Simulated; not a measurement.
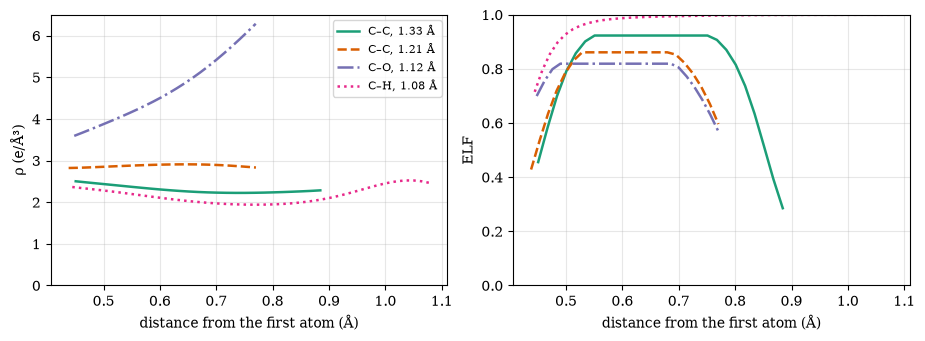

*C3HO (SMILES [CH+]=C=C=O) (charge +1). Total electron density and electron localisation function along straight lines between neighbouring atoms. The curves leave out the atomic cores.*

Geometry: PBE0-D4/def2-TZVP.

The calculation used isolated molecule in a Gaussian basis; Kohn-Sham density functional theory, functional PBE0.

```yaml
atoms:
  - { symbol: C, position_ang: [0.0000, 0.0000, -1.2758] }
  - { symbol: C, position_ang: [0.0000, 0.0000, 1.2674] }
  - { symbol: C, position_ang: [0.0000, 0.0000, 0.0592] }
  - { symbol: O, position_ang: [0.0000, 0.0000, -2.3956] }
  - { symbol: H, position_ang: [0.0000, 0.0000, 2.3449] }
```

Question: Compare the contacts.

Answer: C–C (1.33 Å): ρ is about 2.2 e/Å³ halfway; the ELF peaks at about 0.90 between the atoms; a short, multiple covalent bond.
C–C (1.21 Å): the density is about 2.9 e/Å³ at the midpoint; the ELF peaks at about 0.85 between the atoms; a short, multiple covalent bond.
C–O (1.12 Å): the density is about 4.2 e/Å³ at the midpoint; the ELF peaks at about 0.80 between the atoms (a multiple bond).
C–H (1.08 Å): ρ at the midpoint is about 2.2 e/Å³; the ELF climbs to about 1 towards the hydrogen, as it does in any bond to H (a covalent bond by its length).

The run behind this (5 atoms in its input) took 5.7 s of wall time on 2 threads of Intel Xeon at 2.5 GHz (Skylake/Cascade Lake). Command: `dft run input.yaml --threads 2 --pin off --max-ram 4350MiB --events-out events.jsonl --progress --plain --runs-dir runs`. The host was shared, so the time is rough. The program was a development build.
